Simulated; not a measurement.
## Run report: Li$_{3}$OF, single-point calculation

- system: Li$_{3}$OF (Pm-3m, 5 atoms in the cell)
- method: DFT PBEsol, scalar-relativistic, plane waves, PAW, no spin polarisation

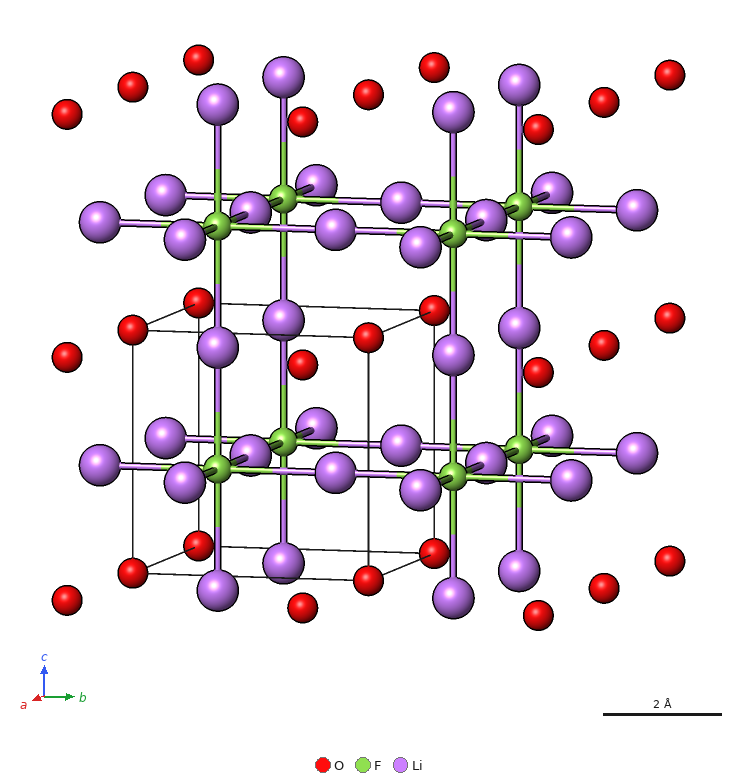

**Figure 1.** The structure (ball-and-stick view of the cell of the calculation, repeated 2 × 2 × 2, seen slightly off an axis). An atom can appear more than once, as a periodic image.

Input file
```yaml
crystal:
  lattice:
    - [4.18, 0.0, 0.0]
    - [0.0, 4.18, 0.0]
    - [0.0, 0.0, 4.18]
  atoms:
    - { symbol: O, position: [0.0, 0.0, 0.0] }
    - { symbol: F, position: [0.5, 0.5, 0.5] }
    - { symbol: Li, position: [0.5, 0.5, 0.0] }
    - { symbol: Li, position: [0.5, 0.0, 0.5] }
    - { symbol: Li, position: [0.0, 0.5, 0.5] }
basis:
  ecutwfc: 420
kpoints:
  mp_grid: { grid: [4, 4, 4] }
hamiltonian:
  xc: pbesol
scf:
  occupations: { method: gaussian, width: 0.05 }
output:
  forces: true
  stress: true
  eigenvalues: true
```

Command:
```bash
dft run input.yaml --threads 1 --pin off --max-ram 1228MiB --backend cpu --events-out ev --progress --plain --runs-dir out
```

The program's output
```
Engine: dft, aarch64-unknown-linux-gnu
Pseudopotentials: kind: paw
Pseudopotential: O, paw, valence charge 6, recommended cutoff 420 eV (normal), O.paw
Pseudopotential: F, paw, valence charge 7, recommended cutoff 420 eV (normal), F.paw
Pseudopotential: Li, paw, valence charge 3, recommended cutoff 420 eV (normal), Li.paw
Functional definition: PBEsol
  exchange = pbesol_x
  correlation = pbesol_c
Crystal: 5 atoms, lattice volume = 73.035 Å³
Basis set: ecut = 420 eV, 1365 PW (Γ), exchange–correlation on 60×60×60 points (8 copies of the dense FFT grid, shifted against one another)
Bands: 16, of which v1, the nominal top of the filled ones, is band 11 counted from 1 (10 counted from 0)
Symmetry: 48 space group operations
Space group: Pm-3m (ITA 221), of the structure as read, at distance tolerance 4.2e-5 Å
k-points: 10 of 64
Non-local potential: O, projectors of the file, l = 0: 2, l = 1: 2, l = 2: 1
Non-local potential: F, projectors of the file, l = 0: 2, l = 1: 2, l = 2: 1
Non-local potential: Li, projectors of the file, l = 0: 3, l = 1: 2, l = 2: 1
PAW form: soft (Blöchl's): semilocal exchange-correlation on the pseudo side does not see the compensation charge
PAW frozen core: O, regenerated for the run's functional, and the local potential with it (the file was generated under x = pbe(κ = 0.804, μ = 0.2195149727645171), c = pbe(β = 0.06672455060314922))
PAW frozen core: F, regenerated for the run's functional, and the local potential with it (the file was generated under x = pbe(κ = 0.804, μ = 0.2195149727645171), c = pbe(β = 0.06672455060314922))
PAW one-centre angular grid: O, 110 points (default); XC on 64 Gauss nodes
PAW one-centre angular grid: F, 110 points (default); XC on 64 Gauss nodes
PAW one-centre angular grid: Li, 110 points (default); XC on 64 Gauss nodes
Initial density: superposition of atomic densities (neutral atoms: chi_scale 0, normalization atom), corrected by the library's trained network
Initial wavefunctions: pseudopotential atomic-orbital guess
Functional: x = pbesol(κ = 0.804, μ = 0.12345679012345678), c = pbesol(β = 0.046)
SCF iter   1: F=—  HF=-1972.656710 eV  |F-HF|=—  |Δ(HF+E_count)|=         —  Δρ=7.26e-3  dr2=2.52e-2  ethr=1.77e-3  ⟨swp⟩=5.6  Hψ=722  notcnv=0
preconditioner: auto → Resta (q_TF=auto, 2.234 Å⁻¹)  ε∞=3.4  [insulator: Δε(μ)=1.120 eV  Ē_g=10.510 eV  σ=0.050 eV  W_gap=1.00  n_scr=18 (ndim 8)  ℏωp=16.3 eV  f_vac=0.000  D(μ)=0.00/eV (n_scr^D=0)  ε∞_Penn≈3.4]
SCF iter   2: F=—  HF=-1972.649009 eV  |F-HF|=—  |Δ(HF+E_count)|=   7.70e-3  Δρ=1.95e-3  dr2=2.51e-3  ethr=1.15e-4  ⟨swp⟩=3.0  Hψ=351  notcnv=0  defer=9
SCF iter   3: F=—  HF=-1972.648155 eV  |F-HF|=—  |Δ(HF+E_count)|=   8.54e-4  Δρ=3.95e-4  dr2=1.73e-4  ethr=1.14e-5  ⟨swp⟩=2.4  Hψ=232  notcnv=0
automatic band count: iteration 3 solves 15 bands in place of 16: the levels show a gap, and the empty bands left out lie too high to hold charge; the band table lists the bands solved (type scf.n_extra_bands for more)
SCF iter   4: F=—  HF=-1972.648120 eV  |F-HF|=—  |Δ(HF+E_count)|=   3.55e-5  Δρ=1.17e-4  dr2=1.79e-5  ethr=7.85e-7  ⟨swp⟩=2.0  Hψ=233  notcnv=0
SCF iter   5: F=—  HF=-1972.648526 eV  |F-HF|=—  |Δ(HF+E_count)|=   4.06e-4  Δρ=2.71e-5  dr2=3.93e-7  ethr=8.12e-8  ⟨swp⟩=2.0  Hψ=234  notcnv=0
SCF iter   6: F=-1972.648526 eV  HF=-1972.648526 eV  |F-HF|=1.06e-9  |Δ(HF+E_count)|=   3.35e-7  Δρ=4.74e-6  dr2=1.85e-8  ethr=4.55e-10  ⟨swp⟩=4.9  Hψ=620  notcnv=0
SCF 1 converged in 6 iterations: F = -1972.648526 eV  dr2 = 1.85e-8
  greatest PAW one-centre occupation: 0.999 electrons in one spin orbital (limit 2), on the Li atom at site 3 (counted from 0), in its partial waves of l = 0
```

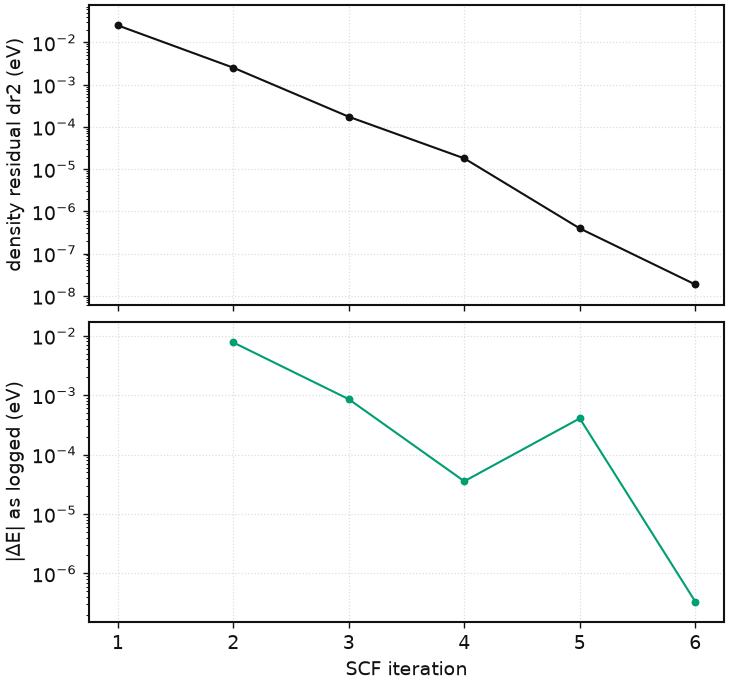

**Figure 2.** Convergence of the self-consistent field: density residual dr2 and size of the energy change against the SCF iteration. The residual falls at every step.

```
SCF converged after 6 iterations
Free energy (F): -1972.648526 eV
Harris-Foulkes:  -1972.648526 eV  (|F-HF|=1.06e-9)
Internal energy: -1972.648526 eV  (E = F + TS)
E sigma→0 (E₀):  -1972.648526 eV
Fermi energy:    1.679327 eV
--- Per-component energies (eV) ---
  E_band       = -368.324412
  E_kinetic    = 435.648903
  E_local      = -1540.737351  (includes V_loc(G=0)·N_el)
  E_nonlocal   = 21.740235
  E_hartree    = 541.184212
  E_xc         = -180.710048
  E_vxc        = -232.621279  (∫ρ·V_xc dr)
  E_paw        = -403.109299  (= ΣΔE_a)
  E_vpaw       = -134.730308  (= ΣTr[D̂ρ^β])
  E_aug_tail   = 0.004299  (compensation charges beyond the density's cutoff)
  E_ewald      = -846.747206
  E_core_change = 0.077731  (= ΣΔE_core)
  E_smearing   = -0.000000  (= −TS)
  E_closure    = -0.000000  (closes the sum)
  Σ components = -1972.648526   (vs F -1972.648526, Δ=0.00e0)
--- Forces (eV/Å), atoms counted from 1 ---
  atom   1  O     -0.00000000     0.00000000    -0.00000000
  atom   2  F      0.00000000    -0.00000000    -0.00000000
  atom   3  Li     0.00000000    -0.00000000     0.00000000
  atom   4  Li     0.00000000    -0.00000000    -0.00000000
  atom   5  Li     0.00000000     0.00000000     0.00000000
  max |Σ_I F_I| component: 5.84e-29 eV/Å
--- Stress (GPa, compression-positive) ---
      -12.775025      -0.000000       0.000000
       -0.000000     -12.775025       0.000000
        0.000000       0.000000     -12.775025
  P = ⅓ Tr σ = -12.7750 GPa (-127.750 kbar)
--- Band table (eV; the first three rows and the last of 10) ---
  k-point 0: bands = ["-44.6355", "-44.6055", "-44.6055", "-23.2178", "-13.3527", "-5.2104", "-5.2104", "-5.2104", "0.8958", "0.8958", "0.8958", "2.2522", "8.3430", "8.3430", "8.3430"]
  k-point 1: bands = ["-44.6315", "-44.6090", "-44.6054", "-23.2264", "-13.3420", "-5.1877", "-5.1877", "-5.1532", "0.3152", "0.9297", "0.9297", "3.0680", "6.7081", "8.2188", "8.3929"]
  k-point 2: bands = ["-44.6254", "-44.6148", "-44.6054", "-23.2350", "-13.3313", "-5.1641", "-5.1641", "-5.0951", "-0.0637", "0.9652", "0.9652", "3.9989", "5.5624", "8.0322", "8.5775"]
  k-point 9: bands = ["-44.6147", "-44.6147", "-44.6147", "-23.2701", "-13.2691", "-5.0071", "-5.0071", "-5.0071", "0.1188", "0.1188", "0.1188", "6.5089", "6.5089", "6.5089", "7.0839"]
```

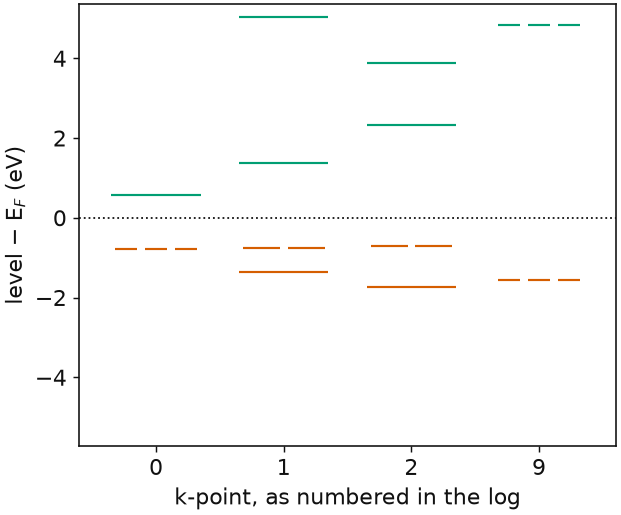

**Figure 3.** Kohn–Sham levels near the Fermi level (dotted) at the few k-points that the log prints; levels within 0.02 eV of each other stand side by side. Among these points the highest filled and lowest empty levels are 1.29 eV apart; the gap on the full mesh, 1.15 eV, has an edge at a point that isn't printed.

Summary

| quantity | value |
| --- | --- |
| outcome | converged |
| space group (tolerance 0.01 Å) | Pm-3m (221) |
| electrons treated | 22 |
| free energy | −1972.6485 eV |
| Fermi energy | 1.679 eV |
| gap on the k-point mesh | 1.15 eV |
| pressure | −12.78 GPa |
| largest force (length of the vector) | under 0.001 eV/Å |
| hardware | 1 thread of Arm Neoverse N1, 54 GiB of memory available, shared host |
| wall time | 1.9 s |
| peak memory | 0.28 GiB |

Notes

The cell is under a tension of 12.8 GPa at this level, so it is not at its equilibrium volume.
